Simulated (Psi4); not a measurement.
## Run report: CH3BrOSn, single-point calculation

The run: single-point calculation of CH3BrOSn. Method and program: B3LYP/def2-TZVPP, RKS, core potentials def2 (Psi4 1.11).

The geometry comes from this level: PBE0-D4/def2-TZVP.

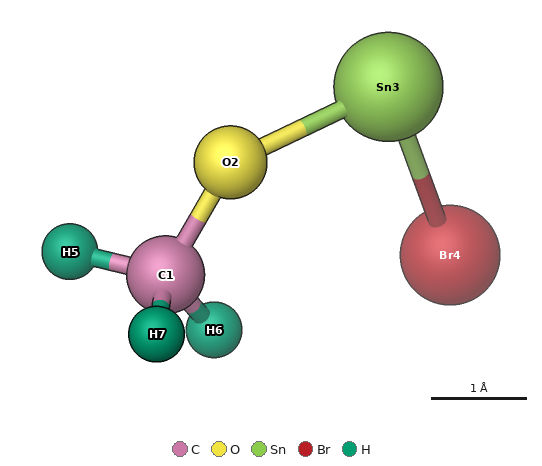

*The input geometry (ball-and-stick view, seen at a tilt; atoms are numbered from 1 in the order of the input). Sticks mark near contacts.*

**Input file (ch3brosn.in)**
```
memory 1.6 GB

molecule geom {
  0 1
  C     -0.541400     0.468000     0.538200
  O      0.641500     0.841900    -0.120200
  Sn     1.866400    -0.129300    -1.298500
  Br     0.693000    -2.388200    -1.337700
  H     -1.362800     1.114200     0.210700
  H     -0.819100    -0.573500     0.343600
  H     -0.416400     0.598700     1.618300
  symmetry c1
}

set {
  basis def2-TZVPP
  scf_type df
  orbital_optimizer_package ooo
}

energy("b3lyp")
```

Machine: 1 thread of Intel Xeon @ 2.50GHz (Skylake/Cascade Lake), 64 GiB of memory available, shared host.

Launched with:
```bash
psi4 -n 1 ch3brosn.in ch3brosn.out
```

**Output**
```
Psi4 1.11 release

   => Loading Basis Set <=

    Name: DEF2-TZVPP
    Role: ORBITAL
    Keyword: BASIS

    !!!  WARNING: ECP capability is in beta. Please check occupations closely.  !!!

         ---------------------------------------------------------
                                   SCF
                              RKS Reference
                        1 Threads,   1525 MiB Core
         ---------------------------------------------------------

  ==> Geometry <==

    Molecular point group: c1
    Full point group: C1

    Geometry (in Angstrom), charge = 0, multiplicity = 1:

       Center              X                  Y                   Z               Mass
    ------------   -----------------  -----------------  -----------------  -----------------
         C           -1.757996267256     1.267454186937     1.645656679612    12.000000000000
         O           -0.575096267256     1.641354186937     0.987256679612    15.994914619570
         SN           0.649803732744     0.670154186937    -0.191043320388   119.902201630000
         BR          -0.523596267256    -1.588745813063    -0.230243320388    78.918337600000
         H           -2.579396267256     1.913654186937     1.318156679612     1.007825032230
         H           -2.035696267256     0.225954186937     1.451056679612     1.007825032230
         H           -1.632996267256     1.398154186937     2.725756679612     1.007825032230

  Running in c1 symmetry.

  Rotational constants: A =      0.10217  B =      0.04763  C =      0.03268 [cm^-1]
  Rotational constants: A =   3063.08706  B =   1427.86371  C =    979.86599 [MHz]
  Nuclear repulsion =  362.344711770502272

  Charge       = 0
  Multiplicity = 1
  Electrons    = 74
  Nalpha       = 37
  Nbeta        = 37

  ==> Algorithm <==

  SCF Algorithm Type is DF.
  DIIS enabled.
  MOM disabled.
  Fractional occupation disabled.
  Guess Type is SAD.
  Energy threshold   = 1.00e-06
  Density threshold  = 1.00e-06
  Integral threshold = 1.00e-12

  ==> Primary Basis <==

  Basis Set: DEF2-TZVPP
    Blend: DEF2-TZVPP
    Number of shells: 72
    Number of basis functions: 202
    Number of Cartesian functions: 231
    Spherical Harmonics?: true
    Max angular momentum: 3

  Core potential: DEF2-TZVPP
    Number of shells: 4
    Number of ECP primitives: 18
    Number of ECP core electrons: 28
    Max angular momentum: 3

  ==> DFT Potential <==

   => LibXC <=

    Version 7.1.2

   => Composite Functional: B3LYP <=

    B3LYP Hyb-GGA Exchange-Correlation Functional

    Deriv               =              1
    GGA                 =           TRUE
    Meta                =          FALSE

    Exchange Hybrid     =           TRUE
    MP2 Hybrid          =          FALSE

   => Exchange Functionals <=

    0.0800   Slater exchange
    0.7200         Becke 88

   => Exact (HF) Exchange <=

    0.2000               HF

   => Correlation Functionals <=

    0.1900   Vosko, Wilk & Nusair (VWN5_RPA)
    0.8100   Lee, Yang & Parr

   => LibXC Density Thresholds  <==

    XC_HYB_GGA_XC_B3LYP:  1.00E-15

   => Molecular Quadrature <=

    Radial Scheme          =       TREUTLER
    Pruning Scheme         =           NONE
    Nuclear Scheme         =       TREUTLER

    Blocking Scheme        =         OCTREE
    BS radius alpha        =              1
    Pruning alpha          =              1
    Radial Points          =             75
    Spherical Points       =            302
    Total Points           =         151147
    Total Blocks           =           1205
    Max Points             =            256
    Max Functions          =            190
    Weights Tolerance      =       1.00E-15

   => Loading Basis Set <=

    Name: (DEF2-TZVPP AUX)
    Role: JKFIT
    Keyword: DF_BASIS_SCF

  ==> Integral Setup <==

  DFHelper Memory: AOs need 0.212 GiB; user supplied 0.482 GiB.
  SCF_SUBTYPE=INCORE selected. In-core MEM_DF algorithm will be used.
  Using in-core AOs.

  ==> MemDFJK: Density-Fitted J/K Matrices <==

    J tasked:                   Yes
    K tasked:                   Yes
    wK tasked:                   No
    Memory [MiB]:               493
    Algorithm:                 Core
    Schwarz Cutoff:           1E-12
    Mask sparsity (%):       5.4014
    Fitting Condition:        1E-10

   => Auxiliary Basis Set <=

  Basis Set: (DEF2-TZVPP AUX)
    Blend: DEF2-UNIVERSAL-JKFIT
    Number of shells: 174
    Number of basis functions: 690
    Number of Cartesian functions: 922
    Spherical Harmonics?: true
    Max angular momentum: 5

  Cached 100.0% of DFT collocation blocks in 0.636 [GiB].

  Minimum eigenvalue in the overlap matrix is 5.3569185902E-04.
  Reciprocal condition number of the overlap matrix is 7.1889732954E-05.
    Using symmetric orthogonalization.

  ==> Pre-Iterations <==

  SCF Guess: Superposition of Atomic Densities via on-the-fly atomic UHF (no occupation information).

 WARNING: Atomic UHF is not converging! Try casting from a smaller basis or call Rob at CCMST.
   -------------------------
    Irrep   Nso     Nmo
   -------------------------
     A        202     202
   -------------------------
    Total     202     202
   -------------------------

  ==> Iterations <==

                           Total Energy        Delta E     RMS |[F,P]|

   @DF-RKS iter SAD: -2900.82232874319016   -2.90082e+03   0.00000e+00
   @DF-RKS iter   1: -2903.07131062759890   -2.90307e+03   9.00732e-03 ADIIS+DIIS
   @DF-RKS iter   2: -2903.07131062759890    0.00000e+00   1.42462e-02 EDIIS+DIIS
   @DF-RKS iter   3: -2903.25043555766888   -1.79125e-01   6.22803e-03 EDIIS+DIIS
   @DF-RKS iter   4: -2903.79915772886307   -5.48722e-01   1.04348e-03 EDIIS+DIIS
   @DF-RKS iter   5: -2903.81960778382290   -2.04501e-02   5.85511e-04 ADIIS+DIIS
   @DF-RKS iter   6: -2903.82683988878944   -7.23210e-03   1.97328e-04 ADIIS+DIIS
   @DF-RKS iter   7: -2903.82760625343781   -7.66365e-04   5.01787e-05 ADIIS+DIIS
   @DF-RKS iter   8: -2903.82764218909733   -3.59357e-05   1.39443e-05 DIIS
   @DF-RKS iter   9: -2903.82764580182811   -3.61273e-06   3.45580e-06 DIIS
   @DF-RKS iter  10: -2903.82764600450628   -2.02678e-07   2.12462e-06 DIIS
   @DF-RKS iter  11: -2903.82764607926811   -7.47618e-08   3.37764e-07 Converged
  Energy and wave function converged.

  ==> Post-Iterations <==

   Electrons on quadrature grid:
      Ntotal   =   73.9999848767 ; deviation = -1.512e-05

    Orbital Energies [Eh]
    ---------------------

    Doubly Occupied:

       1A   -482.833011     2A    -62.481365     3A    -56.295969
       4A    -56.294915     5A    -56.294484     6A    -19.125484
       7A    -10.210739     8A     -8.672147     9A     -6.497015
      10A     -6.493614    11A     -6.492260    12A     -5.123205
      13A     -3.467652    14A     -3.462933    15A     -3.458320
      16A     -2.612477    17A     -2.611767    18A     -2.610653
      19A     -2.607847    20A     -2.607827    21A     -1.062154
      22A     -1.048816    23A     -1.047644    24A     -1.043779
      25A     -1.039749    26A     -0.975370    27A     -0.747952
      28A     -0.670217    29A     -0.503922    30A     -0.444227
      31A     -0.441085    32A     -0.400944    33A     -0.302221
      34A     -0.296147    35A     -0.293310    36A     -0.284560
      37A     -0.276268

    Virtual:

      38A     -0.101604    39A     -0.032298    40A     -0.012908
      41A      0.059788    42A      0.091586    43A      0.093139
      44A      0.098833    45A      0.121946    46A      0.124089
      47A      0.142490    48A      0.152436    49A      0.170746
      50A      0.184647    51A      0.185804    52A      0.217016
      53A      0.226594    54A      0.252249    55A      0.263352
      56A      0.291193    57A      0.307223    58A      0.327620
      59A      0.338103    60A      0.344174    61A      0.365135
      62A      0.395417    63A      0.414520    64A      0.423136
      65A      0.443811    66A      0.458145    67A      0.485779
      68A      0.502926    69A      0.526866    70A      0.595373
      71A      0.634005    72A      0.653973    73A      0.676132
      74A      0.680098    75A      0.701096    76A      0.713512
      77A      0.722780    78A      0.785787    79A      0.818060
      80A      0.823329    81A      0.841929    82A      0.852765
      83A      0.878690    84A      0.911382    85A      0.936437
      86A      0.947782    87A      0.987403    88A      1.017999
      89A      1.045231    90A      1.055136    91A      1.085953
      92A      1.096528    93A      1.108501    94A      1.121832
      95A      1.135160    96A      1.188328    97A      1.233963
      98A      1.291073    99A      1.308198   100A      1.349503
     101A      1.368178   102A      1.390997   103A      1.393920
     104A      1.413305   105A      1.422097   106A      1.448907
     107A      1.486584   108A      1.519340   109A      1.540604
     110A      1.546451   111A      1.549901   112A      1.598962
     113A      1.618782   114A      1.641846   115A      1.664352
     116A      1.681146   117A      1.692222   118A      1.731960
     119A      1.766475   120A      1.783521   121A      1.921472
     122A      2.031669   123A      2.059011   124A      2.142523
     125A      2.165202   126A      2.264069   127A      2.269858
     128A      2.313254   129A      2.320820   130A      2.355240
     131A      2.378134   132A      2.436494   133A      2.493351
     134A      2.493834   135A      2.573660   136A      2.636321
     137A      2.723339   138A      2.762157   139A      2.797747
     140A      2.846049   141A      2.878913   142A      2.903305
     143A      2.926861   144A      2.981135   145A      3.086138
     146A      3.118742   147A      3.179662   148A      3.310728
     149A      3.323145   150A      3.414725   151A      3.417524
     152A      3.435620   153A      3.589310   154A      3.606581
     155A      3.639971   156A      3.745603   157A      3.780385
     158A      3.790534   159A      3.986976   160A      3.994692
     161A      4.014239   162A      4.031371   163A      4.053942
     164A      4.094115   165A      4.118459   166A      4.133634
     167A      4.175816   168A      4.240723   169A      4.262686
     170A      4.462820   171A      4.485199   172A      4.553621
     173A      4.781070   174A      4.909420   175A      4.945218
     176A      4.950256   177A      4.971890   178A      5.091950
     179A      5.260348   180A      5.265597   181A      5.285067
     182A      5.304366   183A      5.469036   184A      5.484488
     185A      5.631762   186A      5.645764   187A      5.920253
     188A      6.027270   189A      6.107591   190A      6.458271
     191A      6.573558   192A      6.867151   193A      6.976800
     194A      7.090076   195A      7.474259   196A     23.483120
     197A     36.169551   198A     36.713944   199A     36.807049
     200A     36.983990   201A     43.739004   202A    112.804279

    Final Occupation by Irrep:
              A
    DOCC [    37 ]
    NA   [    37 ]
    NB   [    37 ]

  @DF-RKS Final Energy: -2903.82764607926174

   => Energetics <=

    Nuclear Repulsion Energy =            362.3447117705022720
    One-Electron Energy =               -4839.3798233223487841
    Two-Electron Energy =                1673.6575970178646457
    DFT Exchange-Correlation Energy =    -100.4501315452804562
    Empirical Dispersion Energy =           0.0000000000000000
    VV10 Nonlocal Energy =                  0.0000000000000000
    Total Energy =                      -2903.8276460792617399

Computation Completed

Properties will be evaluated at   0.000000,   0.000000,   0.000000 [a0]

Properties computed using the SCF density matrix

 Multipole Moments:

 ------------------------------------------------------------------------------------
     Multipole            Electronic (a.u.)      Nuclear  (a.u.)        Total (a.u.)
 ------------------------------------------------------------------------------------

 L = 1.  Multiply by 2.5417464519 to convert [e a0] to [Debye]
 Dipole X            :         48.4998143          -48.0501111            0.4497032
 Dipole Y            :         31.9460767          -31.3494040            0.5966727
 Dipole Z            :        -20.8804607           20.7973701           -0.0830906
 Magnitude           :                                                    0.7517681

 ------------------------------------------------------------------------------------

	total time  =         21 seconds =       0.35 minutes

    Psi4 run time: 0:00:21.40
```

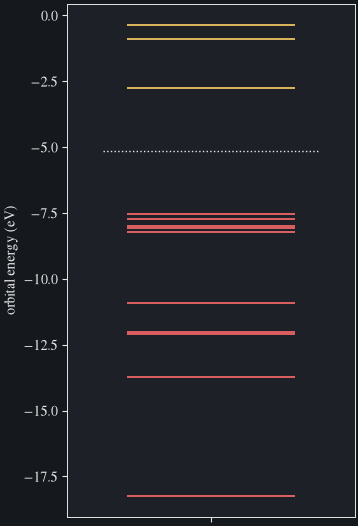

*Orbital energies near the frontier; the dotted line parts filled from empty levels, and levels within 0.02 eV of each other stand side by side.*

Highest filled −7.52 eV, lowest empty −2.76 eV, 4.76 eV apart.

**Summary**

```csv
quantity,value
outcome,converged
total energy,−2903.827646 hartree
basis functions,202
HOMO,−7.52 eV
LUMO,−2.76 eV
dipole moment,1.91 D
wall time,23 s
peak memory,1.1 GiB
```
